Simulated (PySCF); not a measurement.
# C4H7ClO: runs on many settings

Which settings matter for C4H7ClO (`COC/C=C/Cl`)?

Computed with PySCF 2.14.0, with density-fitted response routines of our own, on a single molecule in the gas phase. Atoms count from 0, in the outputs and in this text.

## 1. The starting structure

13 atoms, charge 0, multiplicity 1; geometry from: GFN2-xTB.

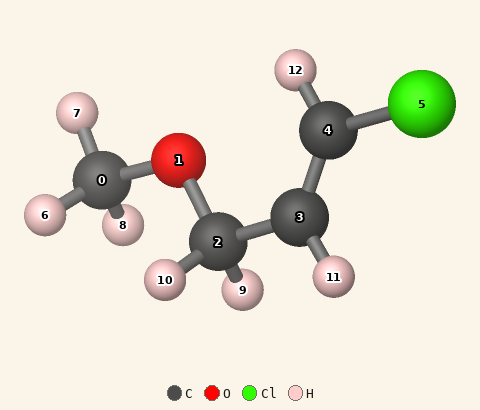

The starting geometry (carbon dark grey, oxygen red, chlorine green, hydrogen pink), atoms numbered; sticks join atoms by distance.

## 2. Shielding tensors: PBE0/pcSseg-1

Job settings and geometry (Å):

```
{"job": {"kind": "nmr", "xc": "PBE0", "basis": "pcSseg-1"}, "charge": 0, "multiplicity": 1}
C     -1.922785     0.873018     0.488801
O     -0.552060     0.676067     0.256078
C     -0.163779    -0.667490     0.394504
C      1.300891    -0.834814     0.138027
C      2.099657     0.170039    -0.172390
Cl     3.778315    -0.040596    -0.462882
H     -2.201450     0.578234     1.508516
H     -2.109930     1.936076     0.355061
H     -2.534256     0.302176    -0.221498
H     -0.728568    -1.302976    -0.310845
H     -0.394379    -1.029284     1.412458
H      1.670557    -1.846080     0.225203
H      1.753400     1.186117    -0.264537
```

Method: GIAO PBE0/pcSseg-1 NMR shielding, non-relativistic, gas phase.

Run with:

```
$ OMP_NUM_THREADS=1 python probes_run.py task.json out
```

The driver reads the jobs from task.json and runs them one after another.

What it wrote:

```text
coarse grid: 11400 points
cycle   1  E = -691.4474476764  dE =  7.156e-01  |g| = 5.314e-01  |ddm| = 3.141e+00
cycle   2  E = -691.3986510004  dE =  4.880e-02  |g| = 7.535e-01  |ddm| = 1.129e+00
cycle   3  E = -691.5020035911  dE = -1.034e-01  |g| = 6.885e-02  |ddm| = 7.173e-01
cycle   4  E = -691.5028474283  dE = -8.438e-04  |g| = 2.048e-02  |ddm| = 7.118e-02
cycle   5  E = -691.5029279824  dE = -8.055e-05  |g| = 6.202e-03  |ddm| = 1.956e-02
cycle   6  E = -691.5029348784  dE = -6.896e-06  |g| = 2.950e-03  |ddm| = 6.558e-03
final grid: 105392 points
cycle   7  E = -691.5492221229  dE = -2.026e-05  |g| = 1.235e-02  |ddm| = 2.303e-02
cycle   8  E = -691.5491838300  dE =  3.829e-05  |g| = 1.850e-02  |ddm| = 1.980e-02
cycle   9  E = -691.5492518797  dE = -6.805e-05  |g| = 1.860e-03  |ddm| = 1.302e-02
cycle  10  E = -691.5492526913  dE = -8.116e-07  |g| = 3.733e-04  |ddm| = 1.730e-03
cycle  11  E = -691.5492527192  dE = -2.789e-08  |g| = 1.202e-04  |ddm| = 3.787e-04
cycle  12  E = -691.5492527222  dE = -2.997e-09  |g| = 2.873e-05  |ddm| = 1.176e-04
cycle  13  E = -691.5492527224  dE = -1.806e-10  |g| = 7.111e-06  |ddm| = 3.744e-05
converged SCF energy = -691.5492527224

GIAO shielding tensors (ppm)
atom      isotropic    diamagn.    paramagn.     s11        s22        s33       span
  0 C      125.487     243.384    -117.897     94.894     97.724    183.844     88.950
  1 O      318.353     398.503     -80.150    302.888    313.609    338.562     35.674
  2 C      110.815     245.758    -134.943     89.379     89.834    153.233     63.854
  3 C       50.317     256.119    -205.802    -59.243     73.933    136.262    195.505
  4 C       55.926     250.806    -194.879    -45.487     80.311    132.955    178.442
  5 Cl     759.038    1144.400    -385.362    540.852    749.123    987.140    446.288
  6 H       28.310      28.574      -0.264     24.681     25.934     34.314      9.633
  7 H       27.744      28.569      -0.826     23.737     25.495     33.999     10.261
  8 H       28.312      28.981      -0.669     24.684     25.939     34.315      9.631
  9 H       27.616      30.817      -3.200     24.085     26.861     31.903      7.818
 10 H       27.612      30.288      -2.676     24.081     26.861     31.894      7.813
 11 H       25.757      30.237      -4.480     23.820     24.256     29.194      5.373
 12 H       25.360      30.615      -5.255     20.069     24.936     31.076     11.007
```

Run time: 12 s. Hardware: 1 thread of AMD EPYC 7R13, shared host; peak memory 0.69 GiB.

The references, computed at this level on geometries of the same kind, shield at (ppm): ¹H TMS 31.72, ¹³C TMS 186.9, ¹⁷O H2O 336.1, ³⁵Cl HCl 950. Their shielding less the atom's gives the shift. The references are single molecules in the gas phase, so shifts against H2O, NH3, PH3, H3PO4 or CFCl3 are not on the usual liquid scales and can be off by tens of ppm. Atoms listed in one row are averaged.

```csv
atoms,environment,σ (ppm),δ (ppm),δ scaled to CDCl3
C3,alkene CH,50.3,136.6,131.4
C4,alkene CH,55.9,131.0,125.9
C2,allylic sp3 CH2 bonded to O,110.8,76.1,72.4
C0,methyl carbon bonded to O,125.5,61.4,58.0
H12,hydrogen on an alkene CH,25.36,6.36,6.10
H11,hydrogen on an alkene CH,25.76,5.96,5.72
"H9, H10",hydrogen on an allylic sp3 CH2 bonded to O,27.61,4.10,3.97
"H6, H7, H8",hydrogen on a methyl carbon bonded to O,28.12,3.59,3.49
O1,ether oxygen,318.4,17.7,–
Cl5,chlorine bonded to C,759,191,–
```

The scaled column applies a straight-line fit of computed shieldings to shifts measured in CDCl3, with any fitted terms for Cl, Br or S neighbours (root-mean-square error 0.16 ppm for H, 1.9 ppm for C).

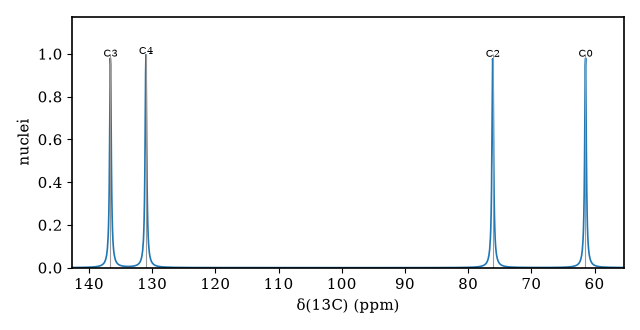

¹³C lines at the computed shifts, without couplings. Lines are broadened to a width of 0.30 ppm (Lorentzian).

Charges from the same density, by scheme (e):

```csv
atoms,Mulliken,IAO,Hirshfeld,ESP fit
C0,-0.02,-0.20,-0.04,-0.29
O1,-0.53,-0.39,-0.13,-0.25
C2,0.13,-0.04,0.01,0.15
C3,-0.20,-0.17,-0.06,-0.15
C4,-0.09,-0.17,-0.04,-0.20
Cl5,-0.10,-0.03,-0.05,-0.08
```

ESP fit charges:

C0 -0.29; O1 -0.25; C2 0.15; C3 -0.15; C4 -0.20; Cl5 -0.08; H6 0.12; H7 0.15; H8 0.12; H9 0.05; H10 0.05; H11 0.14; H12 0.19

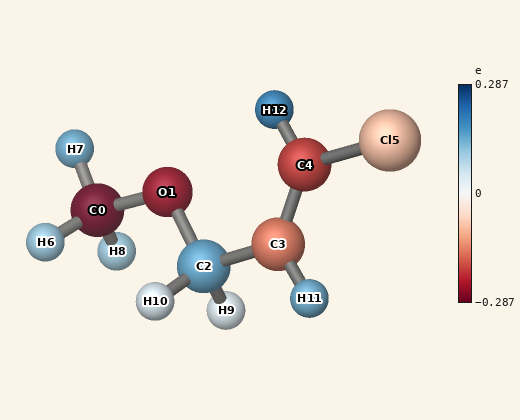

ESP fit charges, as colours on the atoms.

Mayer bond orders: C0–O1 0.93, O1–C2 0.94, C2–C3 1.06, C3–C4 1.85, C4–Cl5 1.02.

## 3. Excited states and response: PBE0/def2-SVPD

Same as in step 2 but for these lines:

```diff
@@ -1,2 +1,2 @@
-{"job": {"kind": "nmr", "xc": "PBE0", "basis": "pcSseg-1"}, "charge": 0, "multiplicity": 1}
+{"job": {"kind": "uv", "xc": "PBE0", "basis": "def2-SVPD", "nstates": 6, "ntriplets": 2}, "charge": 0, "multiplicity": 1}
 C     -1.922785     0.873018     0.488801
```

With the program's defaults for keys left out, this is: TDDFT PBE0/def2-SVPD, vertical, gas phase, core orbitals frozen in the response.

What it wrote:

```text
coarse grid: 11400 points
cycle   1  E = -691.1661102237  dE =  6.614e-01  |g| = 4.976e-01  |ddm| = 5.363e+00
cycle   2  E = -691.1118927821  dE =  5.422e-02  |g| = 7.384e-01  |ddm| = 1.274e+00
cycle   3  E = -691.2170026149  dE = -1.051e-01  |g| = 6.659e-02  |ddm| = 6.695e-01
cycle   4  E = -691.2178295228  dE = -8.269e-04  |g| = 2.078e-02  |ddm| = 1.146e-01
cycle   5  E = -691.2179193552  dE = -8.983e-05  |g| = 7.981e-03  |ddm| = 3.911e-02
cycle   6  E = -691.2179330555  dE = -1.370e-05  |g| = 2.782e-03  |ddm| = 1.721e-02
cycle   7  E = -691.2179350270  dE = -1.972e-06  |g| = 7.010e-04  |ddm| = 7.226e-03
final grid: 105392 points
cycle   8  E = -691.3035634900  dE = -2.752e-05  |g| = 9.757e-03  |ddm| = 1.009e-01
cycle   9  E = -691.3035482782  dE =  1.521e-05  |g| = 1.340e-02  |ddm| = 2.979e-02
cycle  10  E = -691.3035831468  dE = -3.487e-05  |g| = 1.310e-03  |ddm| = 1.532e-02
cycle  11  E = -691.3035835395  dE = -3.927e-07  |g| = 1.584e-04  |ddm| = 1.797e-03
cycle  12  E = -691.3035835442  dE = -4.710e-09  |g| = 8.307e-05  |ddm| = 4.498e-04
cycle  13  E = -691.3035835458  dE = -1.568e-09  |g| = 2.894e-05  |ddm| = 2.019e-04
cycle  14  E = -691.3035835460  dE = -2.071e-10  |g| = 6.341e-06  |ddm| = 6.602e-05
converged SCF energy = -691.3035835460

Static polarisability (au): isotropic 70.394, principal 52.054 63.643 95.486

Singlet excitations
state   eV       nm        f      main configurations
  1   6.4788    191.4   0.00004   H->L+1 0.75, H->L+2 0.20
  2   6.5747    188.6   0.29558   H->L 0.75, H-1->L 0.22
  3   6.9353    178.8   0.08309   H-1->L 0.77, H->L 0.20
  4   6.9882    177.4   0.01097   H->L+2 0.46, H->L+3 0.21, H->L+1 0.15
  5   7.1607    173.1   0.00027   H-2->L 0.99
  6   7.2369    171.3   0.01101   H-1->L+1 0.61, H->L+3 0.34

Triplet excitations (Tamm-Dancoff, eV): 4.1619 6.0935
```

Wall time 15 s (1 thread of AMD EPYC 7R13, shared host); peak memory 0.74 GiB.

Frontier orbitals and where they lie:

```csv
orbital,eV,atoms
HOMO−3,-9.67,"O1 48 %, C0 14 %, C2 10 %"
HOMO−2,-8.72,"Cl5 74 %, C4 11 %, O1 4 %"
HOMO−1,-7.95,"O1 58 %, C0 11 %, C2 7 %"
HOMO,-7.14,"Cl5 29 %, C3 26 %, C4 25 %"
LUMO,0.03,"C4 35 %, C3 32 %, Cl5 11 %"
LUMO+1,0.56,"C0 19 %, C2 17 %, Cl5 12 %"
LUMO+2,1.09,"Cl5 38 %, C0 14 %, C4 11 %"
```

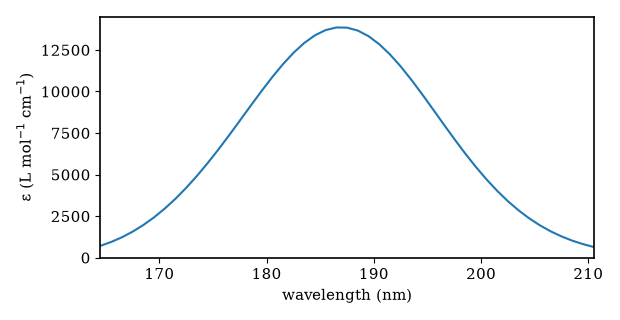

Absorption spectrum: each of the 6 states is a Gaussian band of 0.4 eV half-width at 1/e. Beyond the last state computed it falls off for lack of states.

Further results of this job:

```csv
property,computed
dipole moment (D),2.99
polarisability (Å³),10.43
HOMO–LUMO gap (eV),7.17
−ε(HOMO) (eV),7.14
```

## 4. NMR shieldings: PBE/6-311G**

Same as in step 3 but for these lines:

```diff
@@ -1,2 +1,2 @@
-{"job": {"kind": "uv", "xc": "PBE0", "basis": "def2-SVPD", "nstates": 6, "ntriplets": 2}, "charge": 0, "multiplicity": 1}
+{"job": {"kind": "nmr", "xc": "PBE", "basis": "6-311G**", "pop": false, "scf": {"aux": "def2-universal-jkfit", "conv": 1e-08}}, "charge": 0, "multiplicity": 1}
 C     -1.922785     0.873018     0.488801
```

With the program's defaults for keys left out, this is: GIAO PBE/6-311G** NMR shielding, non-relativistic, gas phase.

What it wrote:

```text
final grid: 105392 points
cycle   1  E = -691.5133023723  dE =  5.782e-01  |g| = 6.832e-01  |ddm| = 2.876e+00
cycle   2  E = -691.2450686260  dE =  2.682e-01  |g| = 1.332e+00  |ddm| = 2.142e+00
cycle   3  E = -691.6011097401  dE = -3.560e-01  |g| = 1.685e-01  |ddm| = 1.704e+00
cycle   4  E = -691.6060660844  dE = -4.956e-03  |g| = 6.849e-02  |ddm| = 1.694e-01
cycle   5  E = -691.6070553491  dE = -9.893e-04  |g| = 1.917e-02  |ddm| = 6.533e-02
cycle   6  E = -691.6071389121  dE = -8.356e-05  |g| = 7.766e-03  |ddm| = 2.891e-02
cycle   7  E = -691.6071513197  dE = -1.241e-05  |g| = 3.754e-03  |ddm| = 9.454e-03
cycle   8  E = -691.6071548646  dE = -3.545e-06  |g| = 7.972e-04  |ddm| = 3.169e-03
cycle   9  E = -691.6071549994  dE = -1.349e-07  |g| = 2.545e-04  |ddm| = 7.132e-04
cycle  10  E = -691.6071550156  dE = -1.615e-08  |g| = 4.279e-05  |ddm| = 2.519e-04
cycle  11  E = -691.6071550160  dE = -4.410e-10  |g| = 1.138e-05  |ddm| = 7.181e-05
converged SCF energy = -691.6071550160

GIAO shielding tensors (ppm)
atom      isotropic    diamagn.    paramagn.     s11        s22        s33       span
  0 C      124.179     243.148    -118.968     91.744     95.684    185.109     93.365
  1 O      305.611     391.807     -86.196    289.604    298.711    328.519     38.915
  2 C      107.370     245.202    -137.831     84.838     85.883    151.390     66.552
  3 C       53.297     254.685    -201.389    -49.768     76.251    133.407    183.176
  4 C       59.763     253.331    -193.568    -31.881     81.742    129.428    161.310
  5 Cl     742.973    1143.202    -400.230    520.055    740.992    967.872    447.818
  6 H       28.566      29.005      -0.440     25.058     26.377     34.261      9.203
  7 H       28.034      29.110      -1.076     24.278     25.836     33.988      9.709
  8 H       28.568      29.302      -0.734     25.060     26.382     34.262      9.202
  9 H       27.762      30.749      -2.987     24.622     26.995     31.670      7.048
 10 H       27.758      30.335      -2.578     24.616     26.997     31.660      7.044
 11 H       26.066      30.760      -4.695     24.262     24.656     29.279      5.017
 12 H       25.685      30.856      -5.171     20.623     24.839     31.592     10.969
```

Wall time 16 s (1 thread of AMD EPYC 7R13, shared host); peak memory 0.65 GiB.

Key values: δ C3 133.2, C4 126.7, C2 79.1, C0 62.3, H12 6.34, H11 5.96 ppm.

## 5. Excited states and response: OLYP/def2-SVPD

Same as in step 4 but for these lines:

```diff
@@ -1,2 +1,2 @@
-{"job": {"kind": "nmr", "xc": "PBE", "basis": "6-311G**", "pop": false, "scf": {"aux": "def2-universal-jkfit", "conv": 1e-08}}, "charge": 0, "multiplicity": 1}
+{"job": {"kind": "uv", "xc": "OLYP", "basis": "def2-SVPD", "nstates": 25, "ntriplets": 2, "tda": false, "scf": {"guess": "atom"}}, "charge": 0, "multiplicity": 1}
 C     -1.922785     0.873018     0.488801
```

Method: TDDFT OLYP/def2-SVPD, vertical, gas phase, core orbitals frozen in the response.

What it wrote:

```text
final grid: 105392 points
cycle   1  E = -691.2666813545  dE =  1.415e+00  |g| = 1.203e+00  |ddm| = 7.487e+00
cycle   2  E = -689.9563078148  dE =  1.310e+00  |g| = 2.529e+00  |ddm| = 1.148e+01
cycle   3  E = -691.6180810010  dE = -1.662e+00  |g| = 4.311e-01  |ddm| = 1.090e+01
cycle   4  E = -691.6476062537  dE = -2.953e-02  |g| = 2.307e-01  |ddm| = 8.444e-01
cycle   5  E = -691.6573022988  dE = -9.696e-03  |g| = 5.807e-02  |ddm| = 4.240e-01
cycle   6  E = -691.6582410212  dE = -9.387e-04  |g| = 1.911e-02  |ddm| = 1.328e-01
cycle   7  E = -691.6583218196  dE = -8.080e-05  |g| = 8.727e-03  |ddm| = 4.119e-02
cycle   8  E = -691.6583407032  dE = -1.888e-05  |g| = 2.739e-03  |ddm| = 1.790e-02
cycle   9  E = -691.6583425403  dE = -1.837e-06  |g| = 6.041e-04  |ddm| = 5.653e-03
cycle  10  E = -691.6583426369  dE = -9.655e-08  |g| = 1.683e-04  |ddm| = 1.774e-03
cycle  11  E = -691.6583426451  dE = -8.208e-09  |g| = 2.759e-05  |ddm| = 5.179e-04
cycle  12  E = -691.6583426453  dE = -2.055e-10  |g| = 5.722e-06  |ddm| = 1.136e-04
converged SCF energy = -691.6583426453

Static polarisability (au): isotropic 72.638, principal 52.903 65.292 99.720

Singlet excitations
state   eV       nm        f      main configurations
  1   5.4618    227.0   0.05050   H-1->L 0.70, H->L 0.30
  2   5.5188    224.7   0.00135   H->L+1 0.99
  3   5.9449    208.6   0.00516   H-1->L+1 0.65, H->L+2 0.34
  4   5.9876    207.1   0.00893   H->L+2 0.60, H-1->L+1 0.33
  5   6.1424    201.8   0.00741   H->L+3 0.93
  6   6.3441    195.4   0.00103   H->L+4 0.98
  7   6.3607    194.9   0.26588   H->L 0.60, H-1->L 0.28
  8   6.3923    194.0   0.00073   H-1->L+2 0.97
  9   6.4370    192.6   0.00067   H-2->L 0.99
 10   6.5593    189.0   0.00090   H-1->L+3 0.99
 11   6.7885    182.6   0.00924   H-1->L+4 0.99
 12   6.8574    180.8   0.00064   H-2->L+1 0.97
 13   6.9983    177.2   0.00266   H->L+5 0.97
 14   7.0086    176.9   0.00055   H->L+6 0.99
 15   7.2227    171.7   0.00186   H-3->L 0.98
 16   7.2572    170.8   0.00080   H->L+7 0.98
 17   7.3734    168.2   0.00015   H-2->L+2 0.79, H-2->L+3 0.18
 18   7.4252    167.0   0.01421   H-1->L+5 0.94
 19   7.4358    166.7   0.00154   H-1->L+6 0.96
 20   7.4649    166.1   0.00383   H->L+8 0.96
 21   7.5402    164.4   0.01771   H-2->L+3 0.79, H-2->L+2 0.16
 22   7.6844    161.3   0.00808   H->L+9 0.49, H-3->L+1 0.44
 23   7.7151    160.7   0.02350   H-2->L+4 0.91
 24   7.7597    159.8   0.00159   H-1->L+7 0.97
 25   7.7788    159.4   0.02536   H->L+9 0.43, H-3->L+1 0.40

Triplet excitations (Tamm-Dancoff, eV): 4.2606 5.3871
```

Wall time 25 s (1 thread of AMD EPYC 7R13, shared host); peak memory 0.56 GiB.

In short: HOMO -5.84 eV, LUMO -0.80 eV; lowest singlet 5.46 eV.

(Part 1 of 2 ends here.)
